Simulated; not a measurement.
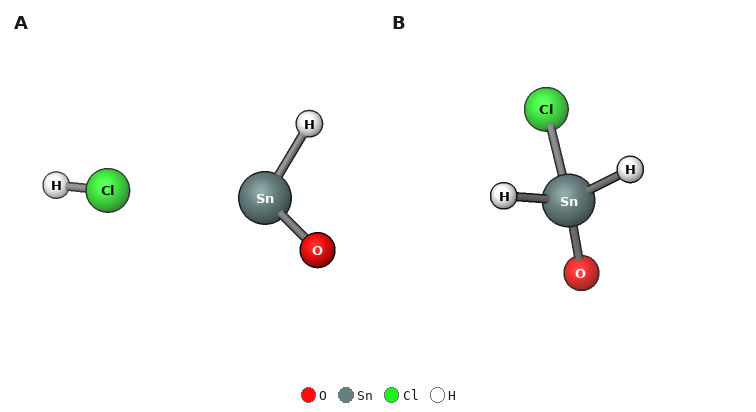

2 stationary structures of one formula. State: charge −1, singlet. Geometries: PBE0-D4/def2-TZVPD. Electronic energies: RHF-CCSD(T) (frozen core)/def2-TZVPPD, without zero-point energy. No frequency run is at hand to confirm each as a minimum.

Which is lowest in energy, and by how much?

Answer. B is lowest (Cs); A lies 38.1 kcal/mol above it (Cs).

Give E(B) − E(A) in kcal/mol at these levels too: ωB97M-V/def2-TZVPPD; r2SCAN-D4/def2-TZVPPD; PBE0-D4/def2-TZVPPD; B3LYP-D4/def2-TZVPPD; RHF-CCSD(T) (frozen core)/def2-TZVPPD; PBE0-D4/def2-TZVPD; PBE-D4/def2-TZVPPD.

```csv
level,E(B) − E(A) (kcal/mol)
ωB97M-V/def2-TZVPPD,−40.1
r2SCAN-D4/def2-TZVPPD,−40.0
PBE0-D4/def2-TZVPPD,−39.8
B3LYP-D4/def2-TZVPPD,−35.8
RHF-CCSD(T) (frozen core)/def2-TZVPPD,−38.1
PBE0-D4/def2-TZVPD,−40.1
PBE-D4/def2-TZVPPD,−34.4
```

Time and hardware: 14 timed runs behind this (inputs of 5 atoms) needed 2 to 69 s of wall time each (median 3.5 s), on 2 threads of Arm Neoverse V2. The hosts were shared, so the times are rough. The program was a development build.
